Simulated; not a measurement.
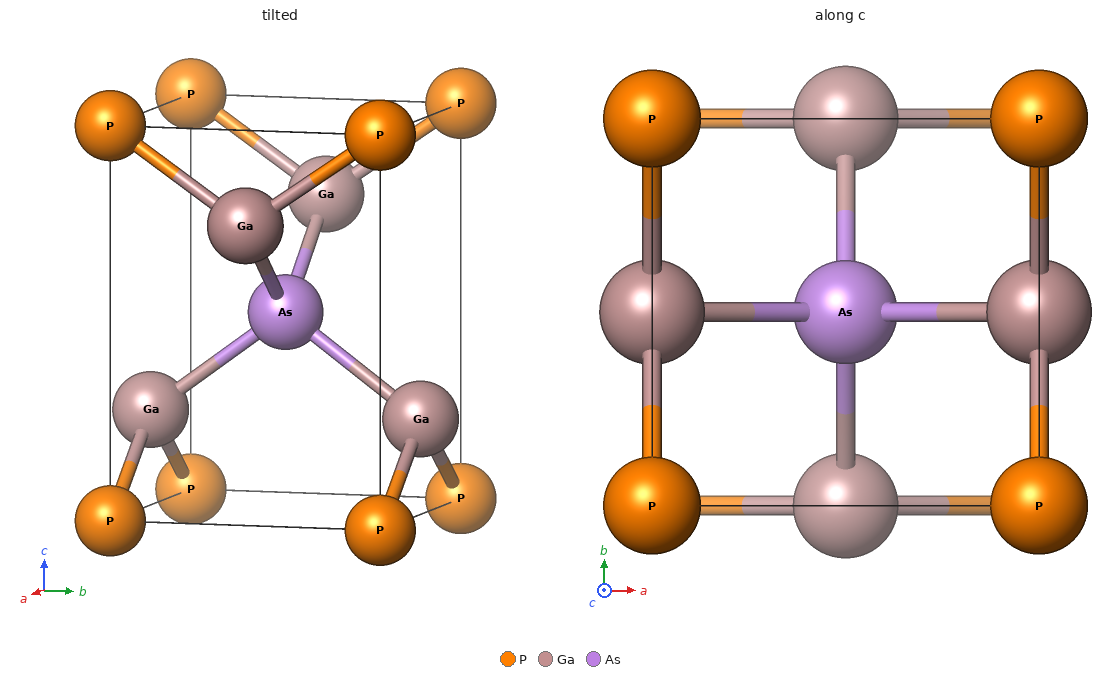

We look at a ball-and-stick model of the crystal slightly off an axis and along the c axis. The box is the conventional unit cell; atoms on or close to its faces, edges and corners are drawn wherever they repeat.

Ga2AsP, space group P-4m2 (No. 115), a = 3.93 Å, b = 3.93 Å, c = 5.55 Å, α = 90.00°, β = 90.00°, γ = 90.00°.

Theory: difference of finished runs, DFT, PBE0, plane waves, PAW. Numerical settings: plane waves up to 420 eV.

Does it come out as a metal, or with a gap?

A semiconductor at this level, with a gap of 2.56 eV.

The structure was taken from a structure type filled with these elements by a generator (whether the compound takes this form wasn't checked). Earlier steps of the study may have refined or changed the cell and positions. An electronic-structure calculation with the program was run on it.
